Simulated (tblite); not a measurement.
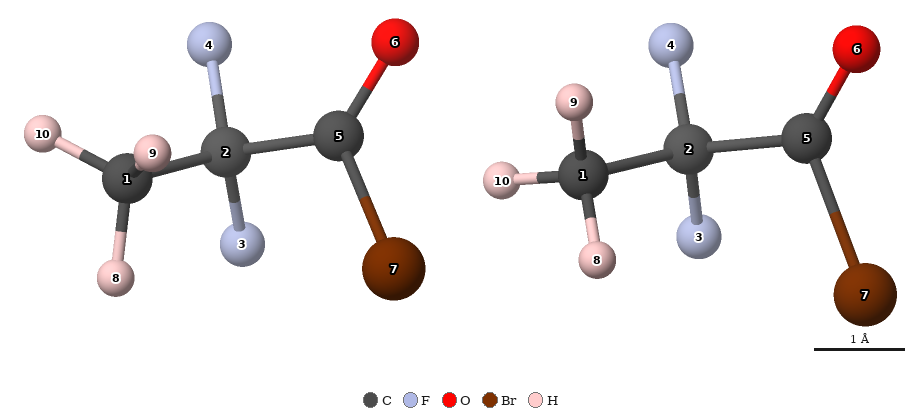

Two geometries of C₃H₃BrF₂O, drawn at one scale. One is the start of a relaxation, the other its converged end. A ball-and-stick model, seen from a free direction.

Method: GFN2-xTB geometry optimisation, gas phase in tblite. 

Q: Which one is relaxed?

A: The right one is the relaxed one. After 53 geometry steps the energy has fallen by 8.54 kcal/mol. H9 moves most after the best rigid fit: 0.77 Å. By element the largest moves are H 0.77 Å, Br 0.62 Å, O 0.35 Å, F 0.10 Å, C 0.09 Å. Some distances before and after: C1–H10 1.128 → 1.088 Å, C5–O6 1.217 → 1.178 Å, C1–H8 1.114 → 1.087 Å, C2–F4 1.381 → 1.356 Å. Among the angles between lasting bonds that change: C2–C5–Br7 118.9° → 111.1°, C1–C2–C5 104.4° → 111.4°, C2–C5–O6 121.5° → 127.2°. Among other motions, groups turn about C1–C2 by about 40°.

Time and hardware: the GFN2-xTB geometry optimisation behind this (10 atoms in its input) took 0.26 s (wall time) on one thread of Arm Neoverse V1, with a peak memory of 0.18 GiB. The host was shared with other jobs.
